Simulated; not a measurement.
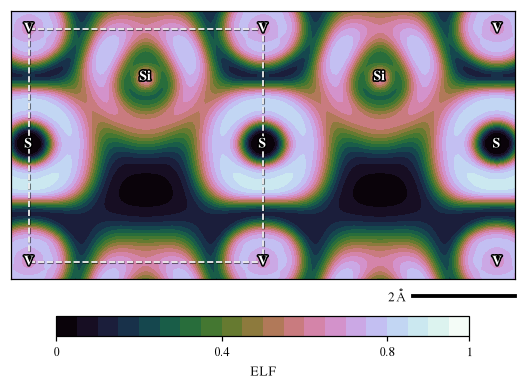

Figure 1: V2SiS3. Electron localisation function on the (100) plane of the conventional cell.

Space group P4mm; a generated structure, not necessarily the stable one; computed without spin polarisation.

Theory: DFT PBE, scalar-relativistic, plane waves, PAW.

Core electrons are frozen (PAW), and the valence fields are smoothed inside the atomic spheres.

Input

```
crystal:
  lattice:
    - [4.6105376386, 0.0, 0.0]
    - [0.0, 4.6105376386, 0.0]
    - [0.0, 0.0, 4.5882397777]
  atoms:
    - { symbol: V, position: [0.5, 0.0, 0.2620780534] }
    - { symbol: V, position: [0.0, 0.5, 0.2620780534] }
    - { symbol: Si, position: [0.5, 0.5, 0.0553212838] }
    - { symbol: S, position: [0.5, 0.0, 0.7669589894] }
    - { symbol: S, position: [0.0, 0.5, 0.7669589894] }
    - { symbol: S, position: [0.0, 0.0, 0.2791683805] }
basis:
  ecutwfc: 420
kpoints:
  mp_grid: { grid: [8, 8, 8] }
  band_path:
    path:
      - [[0.0, 0.0, 0.0], [0.0, 0.5, 0.0], [0.5, 0.5, 0.0], [0.0, 0.0, 0.0], [0.0, 0.0, 0.5], [0.0, 0.5, 0.5], [0.5, 0.5, 0.5], [0.0, 0.0, 0.5]]
      - [[0.0, 0.5, 0.0], [0.0, 0.5, 0.5]]
      - [[0.5, 0.5, 0.0], [0.5, 0.5, 0.5]]
    npoints: 14
hamiltonian:
  xc: pbe
scf:
  occupations: { method: gaussian, width: 0.1 }
  n_extra_bands: 15
output:
  forces: true
  stress: true
  eigenvalues: true
  populations: true
  dos: { projected: true, de: 0.02, nscf_kmesh: { grid: [10, 10, 10] } }
  bader: true
  write_density: true
  write_potential: true
  elf: true
  volumetric_format: npy
```

Launched as:

```sh
dft run input.yaml --threads 1 --pin off --max-ram 2560MiB --backend cpu --events-out ev --progress --plain --runs-dir out
```

Below, planes, directions and counts refer to the conventional cell (a = 4.61 Å, b = 4.61 Å, c = 4.59 Å, α = 90.00°, β = 90.00°, γ = 90.00°).

Question: What does the map show?

Answer:
- The plane passes through V, Si and S nuclei.
- V–S (2.27 Å): the ELF peaks at about 0.80 in the valence shell of S, 0.8 Å from its nucleus, and is about 0.40 at the midpoint.
- V–Si (2.49 Å): the ELF peaks at about 0.80 in the valence shell of Si, 0.9 Å from its nucleus, and is about 0.50 at the midpoint.
- V–S (2.32 Å): the ELF peaks at about 0.85 in the valence shell of S, 0.8 Å from its nucleus, and is about 0.40 at the midpoint.
- The features right at V lie inside the PAW spheres, where the map follows smoothed inner orbitals and isn't to be read closely.

Timing: the PBE single point behind this (6 atoms in its input) took 4.6 min on one thread of Intel Xeon at 2.5 GHz (Skylake/Cascade Lake), with a peak memory of 0.6 GiB. The host was shared, and the program was a development build.
